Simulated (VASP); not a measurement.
**1 units of ZrO2 (111) on Pb(111) in VASP**

Aim: model 1 units of ZrO2 (111) on Pb(111) by a slab and find how far its highest filled level lies below the vacuum.

Main program and level: VASP 6.6.1; PBE with D3(BJ); plane waves and PAW (Pb, O, Zr_sv).

**1. The structure**

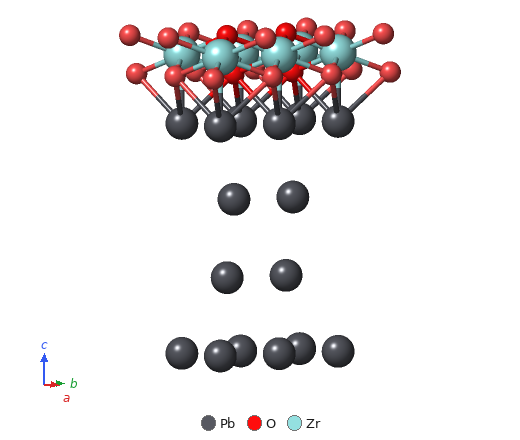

Start, viewed from the side, with the c axis up; lead dark grey, oxygen red, zirconium light teal. 1×2×1 cells are drawn. Some periodic images of atoms are drawn too.

The cell holds 7 atoms: 4 Pb, 2 O and 1 Zr. Its edges and angles: a = 3.585 Å, b = 3.585 Å, c = 29.655 Å, α = 90.0°, β = 90.0°, γ = 120.0°. Vacuum lies along c.

**2. Surface relaxation**

All atoms relax at the fixed cell.

INCAR

```
SYSTEM = ZrPb4O2
PREC = Normal
ENCUT = 400
EDIFF = 1E-05
NELM = 120
ISMEAR = -1
SIGMA = 0.1
LREAL = .FALSE.
ALGO = Fast
GGA = PE
IVDW = 12
NBANDS = 27
LASPH = .TRUE.
LORBIT = 11
LWAVE = .FALSE.
LCHARG = .FALSE.
KPAR = 2
IBRION = 2
NSW = 40
ISIF = 2
EDIFFG = -0.03
POTIM = 0.4
MAXMIX = 40
IDIPOL = 3
LDIPOL = .TRUE.
DIPOL = 0.5 0.5 0.542
```

POSCAR

```
ZrPb4O2
1.0
    3.5850313800      0.0000000000      0.0000000000
   -1.7925156900      3.1047282500      0.0000000000
    0.0000000000      0.0000000000     29.6553051752
Pb O Zr
4 2 1
Direct
    0.0000000000      0.0000000000      0.3034870134
    0.6666666700      0.3333333300      0.3980279642
    0.3333333300      0.6666666700      0.4925689150
    0.0000000000      0.0000000000      0.5871098658
    0.3333333333      0.6666666667      0.6471598296
    0.6666666633      0.3333333367      0.6965129866
    0.9999999933      0.0000000067      0.6718364081
```

KPOINTS

```
Automatic mesh
0
Gamma
12 12 1
0 0 0
```

PAW data sets: Pb, O and Zr_sv (PBE family, release 64).

Launch:

```console
mpirun -np 2 vasp_std
```

The program printed:

```text
[banner, memory and clock lines left out]
running    2 mpi-ranks, on    1 nodes
 distrk:  each k-point on    1 cores,    2 groups
 distr:  one band on    1 cores,    1 groups

 POSCAR found type information on POSCAR PbO Zr
 POSCAR found :  3 types and       7 ions
 LDA part: xc-table for (Slater+PW92), standard interpolation
 POSCAR, INCAR and KPOINTS ok, starting setup
 FFT: planning ... GRIDC
 FFT: planning ... GRID_SOFT
 FFT: planning ... GRID
 WAVECAR not read
 entering main loop
       N       E                     dE             d eps       ncg     rms          rms(c)
DAV:   1     0.302011112262E+03    0.30201E+03   -0.14477E+04  1194   0.947E+02
DAV:   2     0.177840897572E+01   -0.30023E+03   -0.29121E+03  1383   0.239E+02
DAV:   3    -0.432901993617E+02   -0.45069E+02   -0.44534E+02  1446   0.938E+01
DAV:   4    -0.460892483443E+02   -0.27990E+01   -0.27877E+01  1580   0.198E+01
DAV:   5    -0.461842026654E+02   -0.94954E-01   -0.94921E-01  1561   0.353E+00    0.251E+01
RMM:   6    -0.457970934097E+02    0.38711E+00   -0.30520E+01  1183   0.212E+01    0.188E+01
RMM:   7    -0.943916554038E+02   -0.48595E+02   -0.41193E+01  1311   0.173E+01    0.188E+01
RMM:   8    -0.409770055847E+02    0.53415E+02   -0.60924E+00  1078   0.968E+00    0.886E+00
RMM:   9    -0.402828979585E+02    0.69411E+00   -0.67114E+00  1333   0.808E+00    0.415E+00
RMM:  10    -0.397338637831E+02    0.54903E+00   -0.87090E-01  1475   0.341E+00    0.276E+00
RMM:  11    -0.394541662800E+02    0.27970E+00   -0.28787E-01  1497   0.199E+00    0.174E+00
RMM:  12    -0.393872317023E+02    0.66935E-01   -0.26168E-01  1533   0.162E+00    0.107E+00
RMM:  13    -0.393784688233E+02    0.87629E-02   -0.10758E-01  1607   0.107E+00    0.572E-01
RMM:  14    -0.393769127232E+02    0.15561E-02   -0.33759E-02  1638   0.709E-01    0.243E-01
RMM:  15    -0.393766681151E+02    0.24461E-03   -0.16670E-02  1647   0.454E-01    0.109E-01
RMM:  16    -0.393769475877E+02   -0.27947E-03   -0.49252E-03  1660   0.273E-01    0.870E-02
RMM:  17    -0.393769265787E+02    0.21009E-04   -0.19863E-03  1643   0.179E-01    0.387E-02
RMM:  18    -0.393772599542E+02   -0.33338E-03   -0.94941E-04  1616   0.119E-01    0.295E-02
RMM:  19    -0.393776023929E+02   -0.34244E-03   -0.43694E-04  1523   0.881E-02    0.152E-02
RMM:  20    -0.393777947508E+02   -0.19236E-03   -0.23136E-04  1466   0.597E-02    0.876E-03
RMM:  21    -0.393780007671E+02   -0.20602E-03   -0.12221E-04  1374   0.467E-02    0.817E-03
RMM:  22    -0.393780711068E+02   -0.70340E-04   -0.43749E-05  1136   0.325E-02    0.829E-03
RMM:  23    -0.393781032044E+02   -0.32098E-04   -0.54596E-05  1131   0.303E-02    0.386E-03
RMM:  24    -0.393781163563E+02   -0.13152E-04   -0.11292E-05   772   0.229E-02    0.297E-03
RMM:  25    -0.393781315194E+02   -0.15163E-04   -0.29630E-05   852   0.228E-02    0.366E-03
RMM:  26    -0.393781385239E+02   -0.70045E-05   -0.15291E-05   684   0.186E-02
   1 F= -.41344210E+02 E0= -.41289219E+02  d E =-.413442E+02
 curvature:   0.00 expect dE= 0.000E+00 dE for cont linesearch  0.000E+00
 trial: gam= 0.00000 g(F)=  0.314E+01 g(S)=  0.000E+00 ort = 0.000E+00 (trialstep = 0.100E+01)
 search vector abs. value=  0.314E+01
 bond charge predicted
       N       E                     dE             d eps       ncg     rms          rms(c)
DAV:   1    -0.391746936593E+02    0.20344E+00   -0.26388E+02  1032   0.102E+02    0.453E+00
RMM:   2    -0.404094605338E+02   -0.12348E+01   -0.17309E+01  1217   0.217E+01    0.328E+00
RMM:   3    -0.409308482231E+02   -0.52139E+00   -0.41636E+00  1509   0.856E+00    0.316E+00
RMM:   4    -0.405507368962E+02    0.38011E+00   -0.75267E-01  1351   0.418E+00    0.257E+00
RMM:   5    -0.404969717433E+02    0.53765E-01   -0.39055E-01  1555   0.264E+00    0.144E+00
RMM:   6    -0.404947080092E+02    0.22637E-02   -0.11792E-01  1573   0.147E+00    0.660E-01
RMM:   7    -0.404806926240E+02    0.14015E-01   -0.50057E-02  1610   0.929E-01    0.389E-01
RMM:   8    -0.404796891889E+02    0.10034E-02   -0.45126E-02  1604   0.766E-01    0.316E-01
RMM:   9    -0.404771406755E+02    0.25485E-02   -0.19908E-02  1683   0.505E-01    0.274E-01
RMM:  10    -0.404716028539E+02    0.55378E-02   -0.99420E-03  1641   0.383E-01    0.125E-01
RMM:  11    -0.404705916261E+02    0.10112E-02   -0.60400E-03  1682   0.285E-01    0.876E-02
RMM:  12    -0.404706371707E+02   -0.45545E-04   -0.39355E-03  1644   0.224E-01    0.706E-02
RMM:  13    -0.404710112918E+02   -0.37412E-03   -0.22811E-03  1634   0.178E-01    0.340E-02
RMM:  14    -0.404712165897E+02   -0.20530E-03   -0.14125E-03  1566   0.133E-01    0.212E-02
RMM:  15    -0.404713840269E+02   -0.16744E-03   -0.91523E-04  1515   0.106E-01    0.143E-02
RMM:  16    -0.404715140521E+02   -0.13003E-03   -0.57719E-04  1323   0.815E-02    0.938E-03
RMM:  17    -0.404715740168E+02   -0.59965E-04   -0.36935E-04  1109   0.658E-02    0.784E-03
RMM:  18    -0.404716146840E+02   -0.40667E-04   -0.26379E-04  1262   0.590E-02    0.118E-02
RMM:  19    -0.404716443925E+02   -0.29708E-04   -0.15693E-04   947   0.469E-02    0.556E-03
RMM:  20    -0.404716645530E+02   -0.20161E-04   -0.13304E-04  1173   0.446E-02    0.677E-03
RMM:  21    -0.404716729900E+02   -0.84370E-05   -0.66552E-05   857   0.339E-02
   2 F= -.42415437E+02 E0= -.42364365E+02  d E =-.107123E+01
[... from here on, the cycles between the ionic steps are left out ...]
   3 F= -.42441110E+02 E0= -.42389267E+02  d E =-.109690E+01
   4 F= -.42645817E+02 E0= -.42597558E+02  d E =-.204707E+00
[...]
WARNING in EDDRMM: call to ZHEGV failed, returncode =   6  3     15
   5 F= -.42786882E+02 E0= -.42744722E+02  d E =-.345772E+00
   6 F= -.42787720E+02 E0= -.42746046E+02  d E =-.346610E+00
   7 F= -.42845017E+02 E0= -.42804355E+02  d E =-.572966E-01
   8 F= -.42870626E+02 E0= -.42831030E+02  d E =-.829060E-01
[...]
WARNING in EDDRMM: call to ZHEGV failed, returncode =   6  3     17
   9 F= -.42923428E+02 E0= -.42882147E+02  d E =-.528018E-01
  10 F= -.42972649E+02 E0= -.42928867E+02  d E =-.102022E+00
  11 F= -.42991309E+02 E0= -.42945818E+02  d E =-.186606E-01
  12 F= -.42991636E+02 E0= -.42946370E+02  d E =-.189872E-01
  13 F= -.43006894E+02 E0= -.42961402E+02  d E =-.152580E-01
  14 F= -.43032258E+02 E0= -.42986799E+02  d E =-.406218E-01
  15 F= -.43034039E+02 E0= -.42988830E+02  d E =-.424037E-01
[...]
WARNING in EDDRMM: call to ZHEGV failed, returncode =   6  3     11
  16 F= -.43057038E+02 E0= -.43012434E+02  d E =-.229984E-01
  17 F= -.43073956E+02 E0= -.43030223E+02  d E =-.399170E-01
  18 F= -.43078015E+02 E0= -.43036395E+02  d E =-.439758E-01
  19 F= -.43080747E+02 E0= -.43038307E+02  d E =-.467074E-01
  20 F= -.43080706E+02 E0= -.43038122E+02  d E =0.404624E-04
  21 F= -.43085550E+02 E0= -.43043088E+02  d E =-.480315E-02
  22 F= -.43085547E+02 E0= -.43043071E+02  d E =-.480058E-02
  23 F= -.43082525E+02 E0= -.43040437E+02  d E =0.302228E-02
 trial-energy change:    0.003022  1 .order    0.003067   -0.002833    0.008968
 step:   1.1156(harm=  1.0963)  dis= 0.00602  next Energy=   -43.085894 (dE=-0.347E-03)
 bond charge predicted
       N       E                     dE             d eps       ncg     rms          rms(c)
DAV:   1    -0.412678772009E+02   -0.45733E-03   -0.21505E+00  1047   0.863E+00    0.222E-01
RMM:   2    -0.412692956119E+02   -0.14184E-02   -0.32740E-02  1114   0.108E+00    0.559E-02
RMM:   3    -0.412696956666E+02   -0.40005E-03   -0.43208E-03  1388   0.330E-01    0.263E-02
RMM:   4    -0.412697864233E+02   -0.90757E-04   -0.84127E-04  1552   0.130E-01    0.152E-02
RMM:   5    -0.412698078191E+02   -0.21396E-04   -0.20129E-04  1265   0.601E-02    0.132E-02
RMM:   6    -0.412698138443E+02   -0.60252E-05   -0.98229E-05  1075   0.362E-02
  24 F= -.43085885E+02 E0= -.43043507E+02  d E =-.337230E-03
 curvature:  -1.05 expect dE=-0.393E-04 dE for cont linesearch -0.871E-06
 trial: gam=-0.08166 g(F)=  0.374E-04 g(S)=  0.000E+00 ort = 0.314E-04 (trialstep = 0.388E+01)
 search vector abs. value=  0.402E-04
 reached required accuracy - stopping structural energy minimisation
```

Run time: 15 min. Hardware: 2 MPI ranks of Intel Xeon Platinum 8259CL at 2.50GHz (Skylake/Cascade Lake), shared host; peak memory 0.6 GiB; 29 min of CPU time.

The logs omit lines about the potential files and the build; timing stands in the text.

Parts of OUTCAR (step 2):

```text
ion  position               nearest neighbor table
   1  0.000  0.000  0.303-   2 3.48   2 3.48   2 3.48
   2  0.667  0.333  0.398-   1 3.48   3 3.48   3 3.48   1 3.48   1 3.48   3 3.48
   3  0.333  0.667  0.493-   4 3.48   2 3.48   2 3.48   4 3.48   4 3.48   2 3.48
   4  0.000  0.000  0.587-   7 2.51   5 2.73   5 2.73   5 2.73   3 3.48   3 3.48   3 3.48
   5  0.333  0.667  0.647-   7 2.20   7 2.20   7 2.20   4 2.73   4 2.73   4 2.73
   6  0.667  0.333  0.697-   7 2.20   7 2.20   7 2.20
   7  1.000  0.000  0.672-   6 2.20   5 2.20   5 2.20   6 2.20   6 2.20   5 2.20   4 2.51

  LATTYP: Found a hexagonal cell.
 ALAT       =     3.5850313800
 C/A-ratio  =     8.2719792470

 Subroutine GETGRP returns: Found  6 space group operations
 (whereof  6 operations were pure point group operations)

The static configuration has the point symmetry C_3v.

 Found     19 irreducible k-points:

   k-points           NKPTS =     19   k-points in BZ     NKDIM =     19   number of bands    NBANDS=     27

   dimension x,y,z NGX =    18 NGY =   18 NGZ =  150
   dimension x,y,z NGXF=    36 NGYF=   36 NGZF=  300

   ENCUT  =  400.0 eV  29.40 Ry    5.42 a.u.   5.85  5.85 48.36*2*pi/ulx,y,z

   NELECT =      40.0000    total number of electrons

 k-points in reciprocal lattice and weights: Automatic mesh
   0.00000000  0.00000000  0.00000000       0.007
   0.08333333 -0.00000000  0.00000000       0.042
   0.16666667  0.00000000  0.00000000       0.042
   0.25000000  0.00000000  0.00000000       0.042
   0.33333333 -0.00000000  0.00000000       0.042
   0.41666667 -0.00000000  0.00000000       0.042
   0.50000000  0.00000000  0.00000000       0.021
   0.08333333  0.08333333  0.00000000       0.042
   0.16666667  0.08333333  0.00000000       0.083
[...]
0.33333333  0.25000000  0.00000000       0.083
   0.33333333  0.33333333  0.00000000       0.014

 Edisp (eV)   -1.81510

 dipolmoment           0.000000      0.000000      0.034215 electrons x Angstroem

 average (electrostatic) potential at core
       1 -47.1922       2 -47.1305       3 -47.1098       4 -47.1933       5 -75.1379
       6 -75.0576       7 -85.2188

 E-fermi :   0.5019

 k-point     1 :       0.0000    0.0000    0.0000
  band No.  band energies     occupation
    ...
     14      -2.9354      2.00000
     15      -2.2545      2.00000
     16      -2.1748      2.00000
     17      -2.1742      2.00000
     18      -0.4132      1.99979
     19       1.6975      0.00001
     20       1.6975      0.00001
     21       1.8319      0.00000
     22       2.8196      0.00000
     23       4.1048      0.00000
    ...

 k-point     2 :       0.0833   -0.0000    0.0000
  band No.  band energies     occupation
    ...
     14      -2.8733      2.00000
     15      -2.3904      2.00000
     16      -2.2596      2.00000
     17      -2.1429      2.00000
     18      -0.3234      1.99948
     19       1.7793      0.00001
     20       1.8019      0.00000
     21       1.9009      0.00000
     22       2.8258      0.00000
     23       4.1381      0.00000
    ...

 k-point     3 :       0.1667    0.0000    0.0000
  band No.  band energies     occupation
    ...
     14      -2.9536      2.00000
     15      -2.4872      2.00000
     16      -2.4734      2.00000
     17      -1.8950      2.00000
     18      -0.1126      1.99572
     19       1.7656      0.00001
     20       2.0144      0.00000
     21       2.0558      0.00000
     22       2.3781      0.00000
     23       2.7591      0.00000
    ...

 Edisp (eV)   -1.81607

  Total     -11.64983   -11.64983    -1.27797     0.00000     0.00000    -0.00000
  in kB     -56.54719   -56.54719    -6.20314     0.00000     0.00000    -0.00000
  external pressure =      -39.77 kB  Pullay stress =        0.00 kB

  energy-cutoff  :      400.00
  volume of cell :      330.08
      direct lattice vectors                 reciprocal lattice vectors
     3.585031380  0.000000000  0.000000000     0.278937586  0.161044690  0.000000000
    -1.792515690  3.104728250  0.000000000     0.000000000  0.322089381  0.000000000
     0.000000000  0.000000000 29.655305175     0.000000000  0.000000000  0.033720779

 POSITION                                       TOTAL-FORCE (eV/Angst)
 -----------------------------------------------------------------------------------
      0.00000      0.00000      8.58030        -0.000000      0.000000      0.002262
      1.79252      1.03491     11.32875        -0.000000      0.000000     -0.006308
     -0.00000      2.06982     14.19570        -0.000000      0.000000     -0.006630
      0.00000      0.00000     16.88592        -0.000000      0.000000      0.015836
     -0.00000      2.06982     19.70785        -0.000000      0.000000      0.017548
      1.79252      1.03491     21.35557         0.000000      0.000000     -0.005707
      3.58503      0.00000     20.53830         0.000000     -0.000000     -0.017001
 -----------------------------------------------------------------------------------
    total drift:                                0.000060     -0.000071     -0.011711

  FREE ENERGIE OF THE ION-ELECTRON SYSTEM (eV)
  ---------------------------------------------------
  free  energy   TOTEN  =       -43.0858846855 eV

  energy  without entropy=      -43.0011289867  energy(sigma->0) =      -43.04350684

 reached required accuracy - stopping structural energy minimisation

 vacuum level on the upper side and lower side of the slab         4.618         4.073

 total charge
# of ion       s       p       d       tot
------------------------------------------
    1        1.728   1.252   0.049   3.029
    2        1.745   1.302   0.066   3.112
    3        1.742   1.320   0.069   3.131
    4        1.730   1.267   0.055   3.052
    5        1.590   3.439   0.000   5.029
    6        1.586   3.444   0.000   5.030
    7        2.151   6.018   1.229   9.398
--------------------------------------------------
tot         12.271  18.043   1.468  31.782

[... 3 further parts left out ...]
```

CONTCAR:

```
ZrPb4O2
   1.00000000000000
     3.5850313800000002    0.0000000000000000    0.0000000000000000
    -1.7925156900000001    3.1047282500000000    0.0000000000000000
     0.0000000000000000    0.0000000000000000   29.6553051751999988
  Pb              O               Zr
     4     2     1
Direct
     0.0000000000000000    0.0000000000000000    0.2893342797792780
     0.6666666699999979    0.3333333300000021    0.3820143566878757
     0.3333333300000021    0.6666666699999979    0.4786901952565161
     0.0000000000000000    0.0000000000000000    0.5694062969241256
     0.3333333332999970    0.6666666667000030    0.6645640893089388
     0.6666666632999991    0.3333333367000009    0.7201264434478761
     0.9999999933000012    0.0000000066999988    0.6925673212953870
```

The data set Pb keeps the semicore shell frozen, which is cheaper and a little less accurate. The run keeps the 6 symmetry operations of its start, so it cannot find a distortion of lower symmetry.

Relaxation path (22 of 24):

```csv
step,energy less that of the first step (eV),largest force (eV/Å)
1,0.0000,6.5251
2,-1.0712,2.0540
3,-1.0969,1.8447
4,-1.3016,1.2402
5,-1.4427,0.9291
6,-1.4435,1.0553
8,-1.5264,0.6834
9,-1.5792,0.4463
10,-1.6284,0.5650
11,-1.6471,0.2976
12,-1.6474,0.2396
13,-1.6627,0.2101
14,-1.6880,0.3180
15,-1.6898,0.3576
16,-1.7128,0.2534
17,-1.7297,0.1477
19,-1.7365,0.2455
20,-1.7365,0.2949
21,-1.7413,0.0841
22,-1.7413,0.1062
23,-1.7383,0.2931
24,-1.7417,0.0175
```

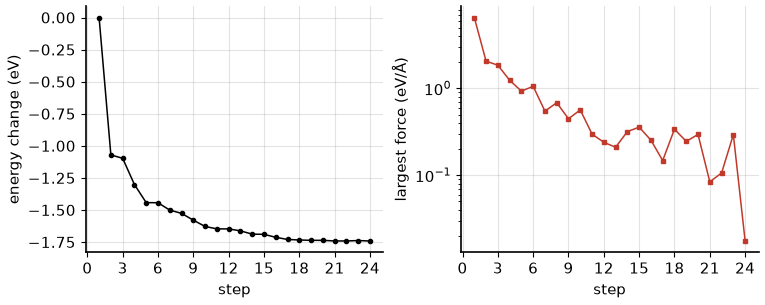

Energy and largest force along the relaxation.

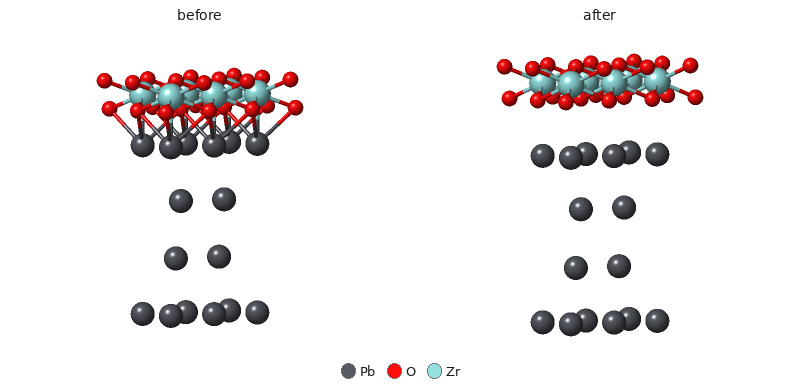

Before and after, at one scale.

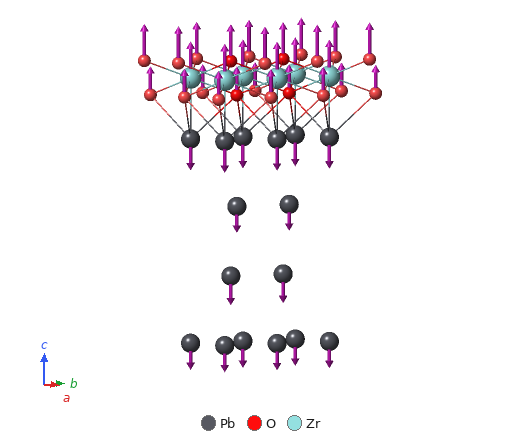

Displacements in the relaxation, exaggerated; the longest in the cell stands for 0.70 Å. 1×2×1 cells are drawn. Some periodic images of atoms are drawn too.

The atoms that moved most (Å):

```csv
atom,dx,dy,dz,length
O6,0.000,0.000,0.700,0.700
Zr7,0.000,0.000,0.615,0.615
Pb4,0.000,0.000,-0.525,0.525
O5,0.000,0.000,0.516,0.516
Pb2,0.000,0.000,-0.475,0.475
Pb1,0.000,0.000,-0.420,0.420
Pb3,0.000,0.000,-0.412,0.412
```

The relaxed structure:

```xyz
7
Lattice="3.5850 0.0000 0.0000 -1.7925 3.1047 0.0000 0.0000 0.0000 29.6553" Properties=species:S:1:pos:R:3
Pb    0.0000    0.0000    8.5803
Pb    1.7925    1.0349   11.3288
Pb    0.0000    2.0698   14.1957
Pb    0.0000    0.0000   16.8859
O     0.0000    2.0698   19.7079
O     1.7925    1.0349   21.3556
Zr    3.5850    0.0000   20.5383
```

This step gave:

```
electronic cycles       : 280
electrons               : 40
free energy (TOTEN)     : -43.09 eV
energy at zero smearing : -43.04 eV
Fermi energy            : 0.5019 eV
metallic                : yes
dipole moment           : 0, 0, 0.03422 e·Å
```

The run ended after 24 ionic steps, 1.742 eV below its first step, once the forces on the free atoms met EDIFFG = -0.03.

VASP counts the dipole in electrons times Å, so a positive number points the physical dipole along −c.

(Part 1 of 4 ends here.)

[Lines on the potential files, build, host, timing and source positions are cut from VASP's logs without a mark.]

[Logs are printed without paths, hosts, clocks, repeated set-up lines and the standing remarks that a program may print on its own settings, such as how far it seeks lower states.]

[Hosts, paths, dates, database ids (printed as entryN), source tags and the programs' standing remarks are cut or masked in the printed files.]

[Runs that stopped without an error message from VASP are left out.]

[In band tables of VASP the shares of atoms and orbitals are scaled to a sum of 1 inside the atoms' spheres.]
